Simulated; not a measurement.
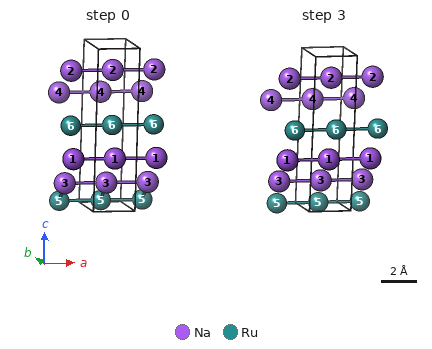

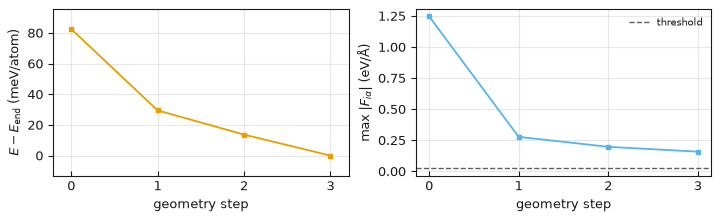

First and last geometry of a relaxation of solid Na2Ru (a generated structure, set up in P1) (coarse preliminary run), with the history of the run. A ball-and-stick model of the cell of the calculation, seen from a free direction.

Level of theory: DFT PBE, scalar-relativistic, plane waves, PAW. Set-up: plane-wave cutoff 420 eV; k-point mesh 8 × 4 × 4; occupations gaussian; smearing width 0.2 eV; collinear spin; cell and atoms relaxed; force threshold 0.025 eV/Å; at most 60 steps.

What do the curves and the structures tell?

Answer. The run was cut off at its time limit before the relaxation converged, so the last structure is only a point on the way. Ru6 moves most relative to the cell: 0.43 Å roughly along +a. Largest moves by element: Ru 0.43 Å, Na 0.32 Å. Cell: a 2.473 → 2.472 Å (0.0 %), b 5.317 → 5.253 Å (−1.2 %), c 9.591 → 9.140 Å (−4.7 %), α 89.1° → 89.6°, β 88.2° → 87.2°, γ 89.2° → 89.0°. Volume −5.9 %. Near-neighbour distances that change, for instance: Na3–Ru5 2.602 → 3.024 Å, Na1–Na4 3.382 → 3.023 Å, Na2–Ru5 3.362 → 3.019 Å, Na3–Ru5 (another image) 3.305 → 3.105 Å. The space group stays P1 (No. 1). The energy falls by 82.6 meV per atom in 3 geometry steps. Largest force component: 1.2 eV/Å at the start, 0.16 eV/Å at the end. Pressure: −0.25 GPa at the start and 0.47 GPa at the end.

Timing: the PBE cell relaxation behind this (6 atoms in its input) was stopped at its time limit after 3 min of wall time on one thread of Intel Xeon 6975P-C (Granite Rapids), with a peak memory of 0.73 GiB. The command was `dft run input.yaml --threads 1 --pin off --max-ram 2560MiB --backend cpu --events-out ev --progress --plain --runs-dir out`. The host was shared, so the time is rough. The program was a development build.
